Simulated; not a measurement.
**Single-point calculation of C₂H₈Cl₂O₄W**

The run: single-point calculation of C₂H₈Cl₂O₄W, SMILES C[O][W]([OH])([OH])([Cl])([Cl])[O]C. Method and program: RKS revPBE/def2-TZVPPP.

The geometry comes from this level: PBE0-D4/def2-TZVP.

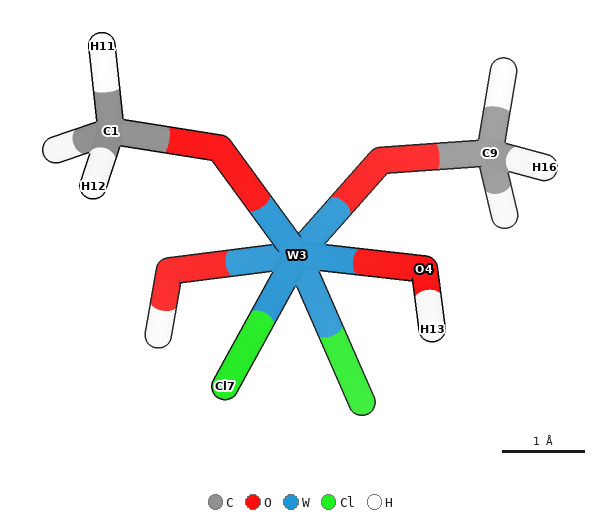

The input geometry (stick view, seen at a tilt; atoms are numbered from 1 in the order of the input). Sticks mark near contacts.

**Input file**
```yaml
crystal:
  periodic: [false, false, false]
  atoms:
    - {symbol: C, position_ang: [1.796264, -1.320870, -1.753058]}
    - {symbol: O, position_ang: [1.164694, -0.855461, -0.592451]}
    - {symbol: W, position_ang: [-0.053021, 0.446156, -0.145853]}
    - {symbol: O, position_ang: [0.742677, 1.238672, 1.384476]}
    - {symbol: O, position_ang: [-0.890366, 0.005488, -1.791382]}
    - {symbol: Cl, position_ang: [-1.781195, 2.081290, -0.041468]}
    - {symbol: Cl, position_ang: [1.292723, 2.032854, -1.304573]}
    - {symbol: O, position_ang: [-0.995212, -0.571453, 1.059526]}
    - {symbol: C, position_ang: [-1.592789, -0.393753, 2.314030]}
    - {symbol: H, position_ang: [1.047258, -1.449734, -2.539626]}
    - {symbol: H, position_ang: [2.285395, -2.270118, -1.530706]}
    - {symbol: H, position_ang: [2.534660, -0.580335, -2.074181]}
    - {symbol: H, position_ang: [1.214251, 2.073383, 1.324149]}
    - {symbol: H, position_ang: [-1.530622, 0.595249, -2.197607]}
    - {symbol: H, position_ang: [-2.491140, 0.218786, 2.193461]}
    - {symbol: H, position_ang: [-0.889455, 0.121399, 2.974545]}
    - {symbol: H, position_ang: [-1.854133, -1.371562, 2.720719]}
basis:
  gaussian: {orbitals: def2-TZVPPP}
hamiltonian: {xc: {name: revPBE}}
output: {forces: true}
```

Run on 4 CPU threads, shared host.

Run as:
```bash
dft run in.yaml --threads 4 --pin off --events-out ev --progress --plain --max-ram 46080MiB --backend cpu
```

**Log**
```
Error: [file] can't be read: No such file or directory (os error 2)
```

**Outcome**

| quantity | value |
| --- | --- |
| outcome | refused by the program |

A setting was made wrong on purpose: basis. The program refused the input: “[file] can't be read: No such file or directory (os error 2)”

Cost: the run behind this (17 atoms in its input) lasted 0.05 s of wall time on 4 threads of AMD EPYC 7R13. The machine was shared, so the time is rough. The program was a development build.
